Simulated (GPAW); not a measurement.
# Eigenchannels: Ge chain with one Li atom in line

The transmission of a Ge chain with one Li atom in line is taken apart here into eigenchannels, independent ways through the junction (PBE in GPAW, DZP basis). They are numbered by size at each energy, so that one number can stand for different waves at different energies. The atoms stand where they were built, without relaxation. Both spins are treated alike.

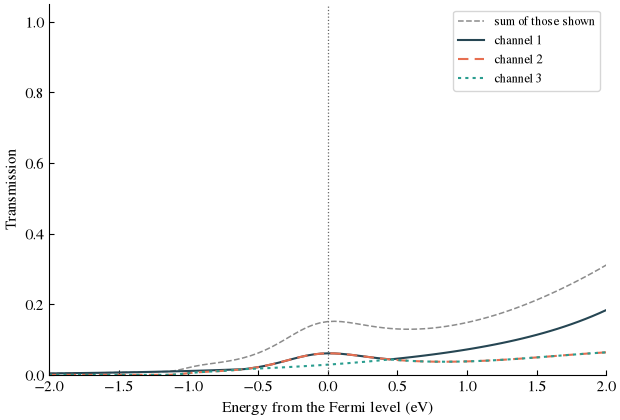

At the Fermi level channel 1, channel 2 and channel 3 pass 0.06, 0.06 and 0.03 of an electron wave for each spin. The leads are straight, evenly spaced chains, which a free chain of such atoms needn't be.

Unless a measurement is named, the values are calculated.

Run time: 25 s on 1 thread of Arm Neoverse V2, shared host (GPAW, transmission, PBE, LCAO, LiGe10, 11 atoms, k-mesh 1×1×3, basis dzp, transverse mesh 1×1).
